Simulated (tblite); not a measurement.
# C4H8NSSi: the cost of one run

Computed with tblite 0.8.0 and PySCF 2.14.0, with density-fitted response routines of our own, on a single molecule in the gas phase. Atoms are numbered from 0 throughout.

### Step 1. The molecule as given

15 atoms, charge 0, multiplicity 2; geometry from: force field or distance geometry start.

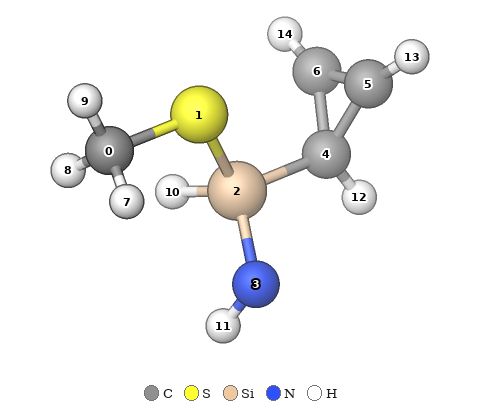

As it starts; carbon grey, sulfur yellow, silicon light orange, nitrogen blue, hydrogen white, atoms numbered; sticks join atoms by distance.

### Step 2. Optimising the geometry with GFN2-xTB

What the job is given:

```
{"job": {"kind": "relax", "xc": "GFN2-xTB", "basis": "xTB"}, "charge": 0, "multiplicity": 2}
C     -2.915500    -0.214600     0.237700
S     -1.277300     0.340900     0.777600
Si     0.269700    -0.436400    -0.484900
N      0.210100    -2.190600    -0.388900
C      1.954500     0.159100    -0.011400
C      2.155600     0.974000     1.196500
C      2.035600     1.652300     0.058900
H     -3.000000    -1.272800     0.535800
H     -2.983400    -0.140100    -0.860500
H     -3.675500     0.430800     0.764000
H     -0.006600     0.074500    -1.840500
H      0.122300    -2.570000    -1.349000
H      2.799500    -0.418100    -0.389800
H      2.316300     1.047800     2.271500
H      1.990200     2.571000    -0.539000
```

Started as:

```
$ OMP_NUM_THREADS=1 python probes_run.py task.json out
```

The driver reads the jobs from task.json and runs them one after another.

Q: Estimate the wall time of this first job on 1 thread of Arm Neoverse V2, shared host.

About 1 s.
